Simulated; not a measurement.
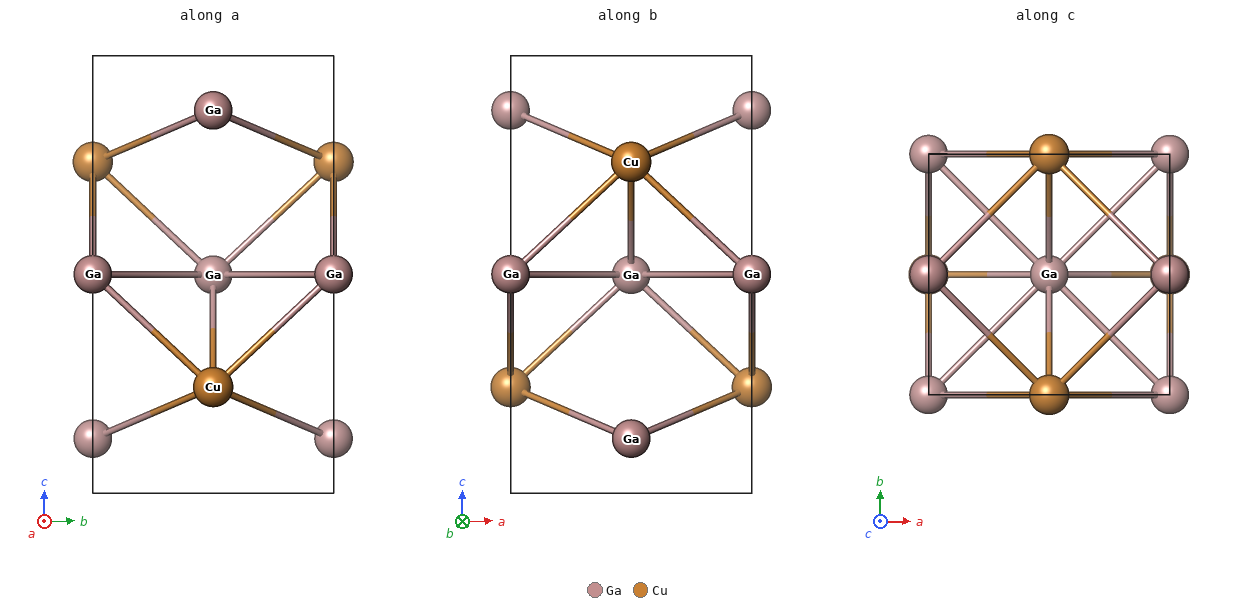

The crystal in a ball-and-stick representation, seen along the a axis, along the b axis and along the c axis. The lines enclose the unit cell; boundary atoms appear with their images.

Lattice parameters: a = 3.7632 Å, b = 3.7560 Å, c = 6.8215 Å, α = 90.000°, β = 90.000°, γ = 90.015°.

Write down what is shown as a CIF in P1 with every atom of the cell, with free fractional coordinates to two decimals.

```cif
data_structure
_symmetry_space_group_name_H-M 'P 1'
_symmetry_Int_Tables_number 1
_cell_length_a 3.7632
_cell_length_b 3.7560
_cell_length_c 6.8215
_cell_angle_alpha 90.000
_cell_angle_beta 90.000
_cell_angle_gamma 90.015
_cell_volume 96.42
loop_
_atom_site_label
_atom_site_type_symbol
_atom_site_fract_x
_atom_site_fract_y
_atom_site_fract_z
_atom_site_occupancy
Ga1 Ga 0.50 0.00 0.12 1
Ga2 Ga 0.00 0.00 0.50 1
Cu1 Cu 0.50 0.00 0.76 1
Ga3 Ga 0.50 0.50 0.50 1
Ga4 Ga 0.00 0.50 0.88 1
Cu2 Cu 0.00 0.50 0.24 1
```

Provenance: a random cell made by a generator, so it need not be a real form of the compound. The geometry was optimised with DFT PBE, scalar-relativistic, plane waves, PAW.

Run time: the PBE cell relaxation behind this (6 atoms in its input) needed 5.5 min of wall time on one thread of AMD EPYC 9R45 (Zen 5), with a peak memory of 1.4 GiB. The command was `dft run input.yaml --threads 1 --pin off --max-ram 2560MiB --backend cpu --events-out ev --progress --plain --runs-dir out`. The host was shared, so the time is rough. The program was a development build.
